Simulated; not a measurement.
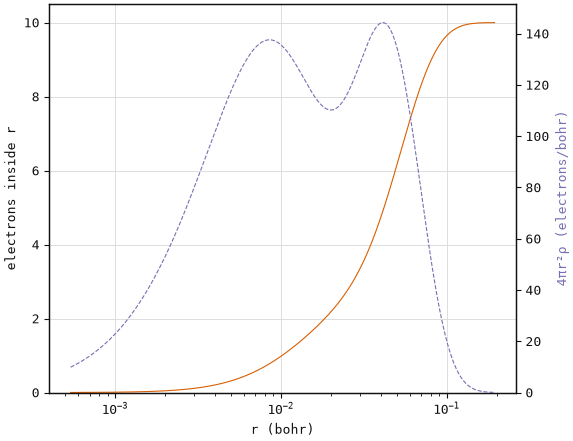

The neptunium ion Np⁸³⁺; electrons: [Ne]. Method: Dirac Kohn-Sham, relativistic LDA (MacDonald-Vosko exchange, VWN5 correlation), spin-unpolarised, spherical densities, finite nucleus; computed with the in-house radial solver.

```
Z 93
configuration [Ne]
relativity Dirac
functional lda_x_rel,vwn5
spin unpolarised
j_filling energy
nucleus finite rms 5.7436 fm
c 137.035999084
```

The plot shows the number of electrons inside radius r (solid) and the radial density 4πr²ρ (dashed).

**Read the plot.**

The count levels off at 10 electrons. Half of them lie within 0.0418 bohr, 90 % within 0.0808 bohr and 99 % within 0.121 bohr. The radial density has a minimum at 0.0200 bohr, where the count stands at 2.2; this parts the shells that the density resolves.

Cost: the run behind this took 0.03 s (wall time) on one thread (processor not recorded).
